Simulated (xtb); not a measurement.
# Geometry relaxation of CH$_{7}$BGe (part 1 of 3)

- system: CH$_{7}$BGe, SMILES [BH2][GeH2][CH3]
- method: GFN2-xTB (xtb 6.7.1)

The geometry: force field.

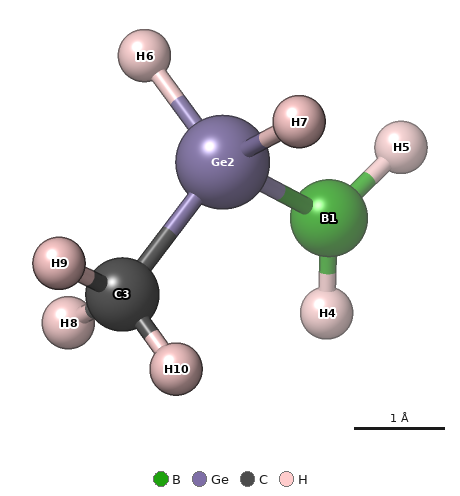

Figure 1. The starting structure (ball-and-stick view, seen at a tilt; atoms are numbered from 1 in the order of the input). Sticks mark near contacts.

## Input file (input.sdf)
```

     RDKit          3D

 10  9  0  0  0  0  0  0  0  0999 V2000
   -1.1057    0.4132   -1.3385 B   0  0  0  0  0  0  0  0  0  0  0  0
    0.1263    0.7200    0.1824 Ge  0  0  0  0  0  4  0  0  0  0  0  0
    0.6913   -1.0089    0.8197 C   0  0  0  0  0  0  0  0  0  0  0  0
   -1.3527   -0.6228   -1.7127 H   0  0  0  0  0  0  0  0  0  0  0  0
   -1.6301    1.3874   -1.9059 H   0  0  0  0  0  0  0  0  0  0  0  0
   -0.5827    1.5026    1.3268 H   0  0  0  0  0  0  0  0  0  0  0  0
    1.3815    1.5411   -0.2990 H   0  0  0  0  0  0  0  0  0  0  0  0
   -0.1141   -1.5780    1.1738 H   0  0  0  0  0  0  0  0  0  0  0  0
    1.4341   -0.8492    1.7189 H   0  0  0  0  0  0  0  0  0  0  0  0
    1.2353   -1.5565    0.0373 H   0  0  0  0  0  0  0  0  0  0  0  0
  2  1  1  0
  3  2  1  0
  4  1  1  0
  5  1  1  0
  6  2  1  0
  7  2  1  0
  8  3  1  0
  9  3  1  0
 10  3  1  0
M  END
$$$$
```

Run as:
```bash
xtb input.sdf --gfn2 -o -c 0 --json > out.txt
```

## The program's output
```
* xtb version 6.7.1
   ID    Z sym.   atoms
    1    5 B      1
    2   32 Ge     2
    3    6 C      3
    4    1 H      4-10

           -------------------------------------------------
          |                Calculation Setup                |
           -------------------------------------------------

          program call               : xtb input.sdf --gfn2 -o -c 0 --json
          coordinate file            : input.sdf
          omp threads                :                     1

           -------------------------------------------------
          |                 G F N 2 - x T B                 |
           -------------------------------------------------

      * Hamiltonian:
        H0-scaling (s, p, d)           1.850000    2.230000    2.230000
        zeta-weighting                 0.500000
      * Dispersion:
        s8                             2.700000
        a1                             0.520000
        a2                             5.000000
        s9                             5.000000
      * Repulsion:
        kExp                           1.500000    1.000000
        rExp                           1.000000
      * Coulomb:
        alpha                          2.000000
        third order                    shell-resolved
        anisotropic                    true
        a3                             3.000000
        a5                             4.000000
        cn-shift                       1.200000
        cn-exp                         4.000000
        max-rad                        5.000000

          ...................................................
          :                      SETUP                      :
          :.................................................:
          :  # basis functions                  25          :
          :  # atomic orbitals                  24          :
          :  # shells                           14          :
          :  # electrons                        18          :
          :  max. iterations                   250          :
          :  Hamiltonian                  GFN2-xTB          :
          :  restarted?                      false          :
          :  GBSA solvation                  false          :
          :  PC potential                    false          :
          :  electronic temp.          300.0000000     K    :
          :  accuracy                    1.0000000          :
          :  -> integral cutoff          0.2500000E+02      :
          :  -> integral neglect         0.1000000E-07      :
          :  -> SCF convergence          0.1000000E-05 Eh   :
          :  -> wf. convergence          0.1000000E-03 e    :
          :  Broyden damping             0.4000000          :
          :  net charge                          0          :
          :  unpaired electrons                  0          :
          ...................................................

 iter      E             dE          RMSdq      gap      omega  full diag
   1     -8.4699498 -0.846995E+01  0.958E+00    4.22       0.0  T
   2     -8.4306361  0.393137E-01  0.109E+01    1.09       1.0  T
   3     -8.8968588 -0.466223E+00  0.505E+00    2.65       1.0  T
   4     -8.7152265  0.181632E+00  0.639E+00    1.59       1.0  T
   5     -8.9011412 -0.185915E+00  0.158E+00    2.81       1.0  T
   6     -8.9083782 -0.723703E-02  0.295E-01    2.55       1.0  T
   7     -8.9085304 -0.152217E-03  0.157E-01    2.59       1.0  T
   8     -8.9086220 -0.916089E-04  0.102E-01    2.64       1.0  T
   9     -8.9086394 -0.173384E-04  0.702E-02    2.62       1.0  T
  10     -8.9086493 -0.998055E-05  0.237E-02    2.63       1.3  T
  11     -8.9086512 -0.183662E-05  0.144E-02    2.63       2.2  T
  12     -8.9086518 -0.678854E-06  0.113E-03    2.63      28.0  T
  13     -8.9086519 -0.253675E-08  0.494E-04    2.63      64.1  T
  14     -8.9086519 -0.771561E-10  0.444E-05    2.63     712.2  T

   *** convergence criteria satisfied after 14 iterations ***

         #    Occupation            Energy/Eh            Energy/eV
      -------------------------------------------------------------
         1        2.0000           -0.6130823             -16.6828
       ...           ...                  ...                  ...
         3        2.0000           -0.5022186             -13.6661
         4        2.0000           -0.4740033             -12.8983
         5        2.0000           -0.4659040             -12.6779
         6        2.0000           -0.4488609             -12.2141
         7        2.0000           -0.4248373             -11.5604
         8        2.0000           -0.4145927             -11.2816
         9        2.0000           -0.3865504             -10.5186 (HOMO)
        10                         -0.2900023              -7.8914 (LUMO)
        11                         -0.0927338              -2.5234
        12                         -0.0639094              -1.7391
        13                         -0.0408285              -1.1110
        14                          0.0605324               1.6472
       ...                                ...                  ...
        24                          1.1482604              31.2458
      -------------------------------------------------------------
                  HL-Gap            0.0965481 Eh            2.6272 eV
             Fermi-level           -0.3382764 Eh           -9.2050 eV

 SCC (total)                   0 d,  0 h,  0 min,  0.003 sec
 SCC setup                      ...        0 min,  0.000 sec (  1.742%)
 Dispersion                     ...        0 min,  0.000 sec (  0.911%)
 classical contributions        ...        0 min,  0.000 sec (  0.382%)
 integral evaluation            ...        0 min,  0.000 sec ( 13.696%)
 iterations                     ...        0 min,  0.002 sec ( 56.082%)
 molecular gradient             ...        0 min,  0.001 sec ( 25.652%)
 printout                       ...        0 min,  0.000 sec (  1.364%)

         :::::::::::::::::::::::::::::::::::::::::::::::::::::
         ::                     SUMMARY                     ::
         :::::::::::::::::::::::::::::::::::::::::::::::::::::
         :: total energy              -8.815123818475 Eh    ::
         :: gradient norm              0.102449432071 Eh/a0 ::
         :: HOMO-LUMO gap              2.627207351315 eV    ::
         ::.................................................::
         :: SCC energy                -8.908647998935 Eh    ::
         :: -> isotropic ES            0.016478855198 Eh    ::
         :: -> anisotropic ES          0.003950849479 Eh    ::
         :: -> anisotropic XC          0.003028931324 Eh    ::
         :: -> dispersion             -0.004387142304 Eh    ::
         :: repulsion energy           0.093524180460 Eh    ::
         :: add. restraining           0.000000000000 Eh    ::
         :: total charge               0.000000000000 e     ::
         :::::::::::::::::::::::::::::::::::::::::::::::::::::

      -----------------------------------------------------------
     |                   =====================                   |
     |                        A N C O P T                        |
     |                   =====================                   |
     |               Approximate Normal Coordinate               |
     |                Rational Function Optimizer                |
      -----------------------------------------------------------
      -----------------------------------------------------------
     |                   =====================                   |
     |                        A N C O P T                        |
     |                   =====================                   |
     |               Approximate Normal Coordinate               |
     |                Rational Function Optimizer                |
      -----------------------------------------------------------

          ...................................................
          :                      SETUP                      :
          :.................................................:
          :   optimization level            normal          :
          :   max. optcycles                   200          :
          :   ANC micro-cycles                  20          :
          :   degrees of freedom                24          :
          :.................................................:
          :   RF solver                   davidson          :
          :   write xtbopt.log                true          :
          :   linear?                        false          :
          :   energy convergence         0.5000000E-05 Eh   :
          :   grad. convergence          0.1000000E-02 Eh/α :
          :   maxmium RF displ.          1.0000000          :
          :   Hlow (freq-cutoff)         0.1000000E-01      :
          :   Hmax (freq-cutoff)         5.0000000          :
          :   S6 in model hess.         20.0000000          :
          ...................................................

generating ANC from exact Hessian ...
Using Lindh-Hessian (1995)
 Shifting diagonal of input Hessian by    9.3571891429255136E-003
 Lowest  eigenvalues of input Hessian
    0.000000    0.000000    0.000000    0.000000    0.000000    0.000000
    0.010000    0.011547    0.011853    0.013082    0.016042    0.017026
    0.018429    0.021495    0.028869    0.031103    0.045236    0.068170
 Highest eigenvalues
    0.396207    0.636337    0.773194    0.876167    0.960956    1.151197

........................................................................
.............................. CYCLE    1 ..............................
........................................................................

 iter      E             dE          RMSdq      gap      omega  full diag
   1     -8.9086519 -0.890865E+01  0.149E-05    2.63       0.0  T
   2     -8.9086519 -0.460076E-12  0.232E-05    2.63    1364.2  T
   3     -8.9086519 -0.525802E-12  0.167E-05    2.63    1896.0  T
     SCC iter.                  ...        0 min,  0.001 sec
     gradient                   ...        0 min,  0.001 sec
 * total energy  :    -8.8151238 Eh     change       -0.7648993E-11 Eh
   gradient norm :     0.1024490 Eh/α   predicted     0.0000000E+00 (-100.00%)
   displ. norm   :     0.3930862 α      lambda       -0.1904100E-01
   maximum displ.:     0.2633483 α      in ANC's #7, #9, #10, ...

........................................................................
.............................. CYCLE    2 ..............................
........................................................................

 iter      E             dE          RMSdq      gap      omega  full diag
   1     -8.9231839 -0.892318E+01  0.116E+00    2.79       0.0  T
   2     -8.9233395 -0.155570E-03  0.607E-01    2.70       1.0  T
   3     -8.9230480  0.291414E-03  0.483E-01    2.78       1.0  T
   4     -8.9233356 -0.287568E-03  0.183E-01    2.71       1.0  T
   5     -8.9234532 -0.117548E-03  0.449E-02    2.73       1.0  T
   6     -8.9234557 -0.249873E-05  0.150E-02    2.73       2.1  T
   7     -8.9234559 -0.216545E-06  0.315E-03    2.73      10.0  T
   8     -8.9234559 -0.288731E-08  0.567E-04    2.73      55.8  T
   9     -8.9234559 -0.236385E-09  0.222E-04    2.73     142.2  T
     SCC iter.                  ...        0 min,  0.001 sec
     gradient                   ...        0 min,  0.001 sec
 * total energy  :    -8.8270280 Eh     change       -0.1190421E-01 Eh
   gradient norm :     0.0370850 Eh/α   predicted    -0.1099158E-01 (  -7.67%)
   displ. norm   :     0.2050682 α      lambda       -0.4230595E-02
   maximum displ.:     0.1228839 α      in ANC's #3, #10, #7, ...

........................................................................
.............................. CYCLE    3 ..............................
........................................................................

 iter      E             dE          RMSdq      gap      omega  full diag
   1     -8.9321487 -0.893215E+01  0.572E-01    2.72       0.0  T
   2     -8.9321945 -0.457168E-04  0.334E-01    2.77       1.0  T
   3     -8.9321263  0.681848E-04  0.186E-01    2.74       1.0  T
   4     -8.9322015 -0.752234E-04  0.741E-02    2.77       1.0  T
   5     -8.9322103 -0.884155E-05  0.454E-02    2.77       1.0  T
   6     -8.9322123 -0.196936E-05  0.151E-02    2.77       2.1  T
   7     -8.9322124 -0.657919E-07  0.370E-03    2.77       8.5  T
   8     -8.9322124 -0.122489E-07  0.493E-04    2.77      64.2  T
   9     -8.9322124 -0.423400E-09  0.149E-04    2.77     211.9  T
     SCC iter.                  ...        0 min,  0.001 sec
     gradient                   ...        0 min,  0.001 sec
 * total energy  :    -8.8281326 Eh     change       -0.1104611E-02 Eh
   gradient norm :     0.0207064 Eh/α   predicted    -0.2204250E-02 (  99.55%)
   displ. norm   :     0.1100711 α      lambda       -0.1021154E-02
   maximum displ.:     0.0521785 α      in ANC's #3, #6, #10, ...
```

Run time: the xtb run behind this (10 atoms in its input) needed 0.05 s (wall time) on one thread of Intel Xeon 6975P-C (Granite Rapids). The host was shared with other jobs, which can slow a run.
